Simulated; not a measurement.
# CSSe···F (SMILES [F-].[S+]#C[Se-]) (charge −1): what the fields show

```xyz
4

C     0.1402    0.7636    0.6468
F    -1.3324   -2.3216   -1.5041
S     0.5718    2.0230    1.5612
Se   -0.4105   -0.5946   -0.3210
```

Geometry: BLYP-D3(BJ)/def2-SVPD.

These are results of isolated molecule in a Gaussian basis; Kohn-Sham density functional theory, functional PBE0, not measurements.

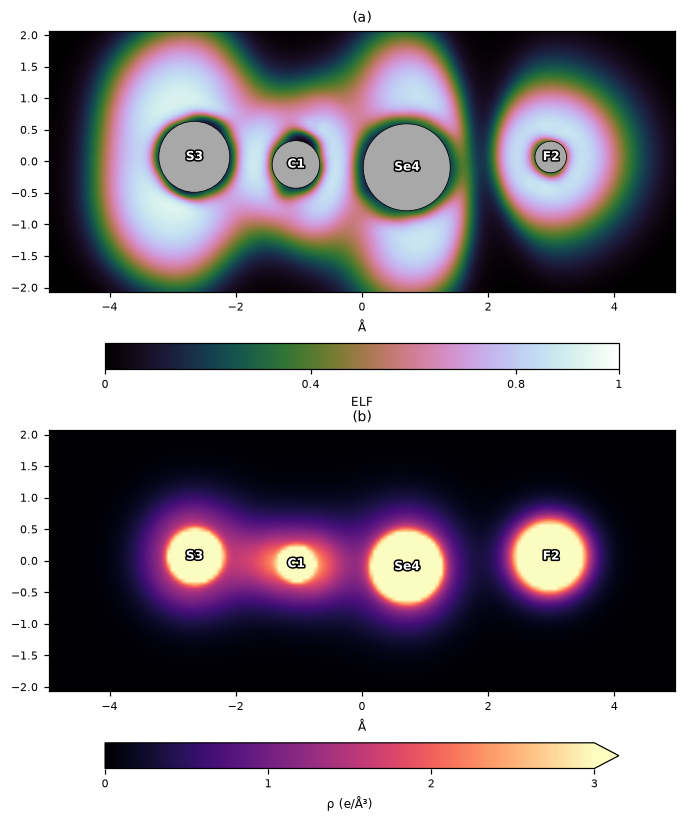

Figure 1. (a) ELF; (b) electron density on a plane that holds the molecular axis. Grey discs cover the atomic cores in the ELF map.

### What does the map show?

- Atoms in the plane: C, F, S and Se.
- C–S (1.62 Å): ρ is about 1.7 e/Å³ halfway; the ELF peaks at about 0.90 between the atoms: a covalent bond.
- C–Se (1.76 Å): the density is about 1.3 e/Å³ at the midpoint; the ELF peaks at about 0.85 between the atoms, as expected for a covalent bond.
- The ELF also peaks beside Se4 and S3, away from the bonds: lone-pair regions.

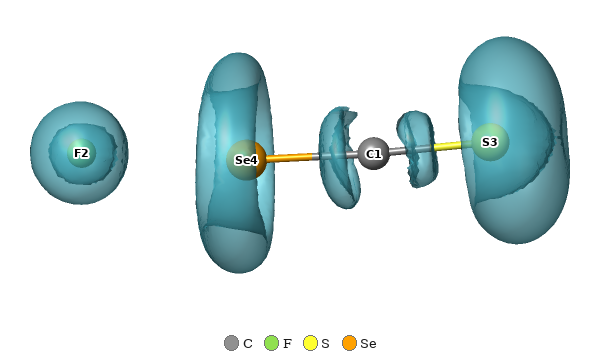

Figure 2. Isosurface of the ELF at 0.8 (cyan), seen from one side. Only the valence region is drawn (cores and ρ < 0.01 e/Å³ removed).

### Where are the electrons localised?

The ELF exceeds this value in one region between bonded C–S atoms (shared pairs), one region between bonded C–Se atoms (shared pairs), one ring or bowl of non-bonding electrons around S, one region wrapped around F (its valence shell) and one region wrapped around Se (its valence shell).

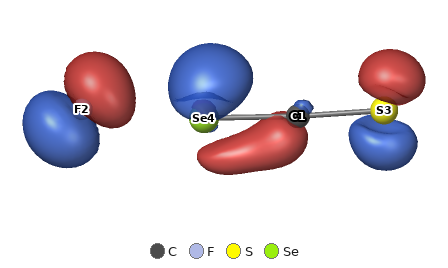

Figure 3. The HOMO at ±0.15 Å⁻³ᐟ² (red and blue are the two phases), seen from one side.

### What is the character of this orbital?

Its weight (Hirshfeld) is mainly on F2 (about 55 %), Se4 (about 25 %), S3 (about 15 %) and C1 (about 5 %). Its energy is −2.46 eV.

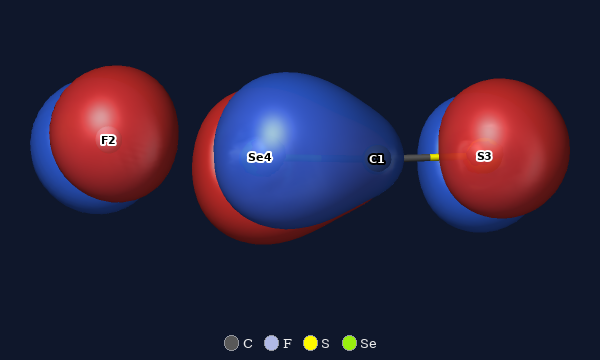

Figure 4. The HOMO−1 at ±0.08 Å⁻³ᐟ² (red and blue are the two phases), seen from one side.

### Where does this orbital lie, and at what energy?

By Hirshfeld shares it lies mainly on F2 (about 50 %), Se4 (about 25 %) and S3 (about 15 %). Its energy is −2.51 eV.

Run time: the run behind this (4 atoms in its input) took 4.8 s on 2 threads of Arm Neoverse V1. Launch command: `dft run input.yaml --threads 2 --pin off --max-ram 4350MiB --events-out events.jsonl --progress --plain --runs-dir runs`. The host was shared, and the program was a development build.
